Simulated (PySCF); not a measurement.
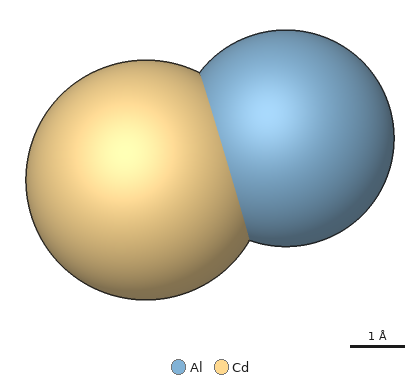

A diatomic species, drawn at its wB97X/def2-SVPD (UKS) bond length. Charge −1, triplet. Singly occupied orbitals: π↑↑. Program: PySCF 2.14.0; Al def2-SVPD, Cd def2-SVPD with ECP28; scalar-relativistic core potentials.

Give the equilibrium distance, the harmonic wavenumber and the dissociation energy to ground-configuration atoms with HF/def2-SVPD (ROHF); wB97X/def2-SVPD (UKS).

The species is AlCd(-).

```json
{"level": "HF/def2-SVPD (ROHF)", "r_e (Å)": "2.994", "ω_e (cm⁻¹)": "112", "D_e (eV)": "0.42"}
{"level": "wB97X/def2-SVPD (UKS)", "r_e (Å)": "2.714", "ω_e (cm⁻¹)": "181", "D_e (eV)": "0.86"}
```
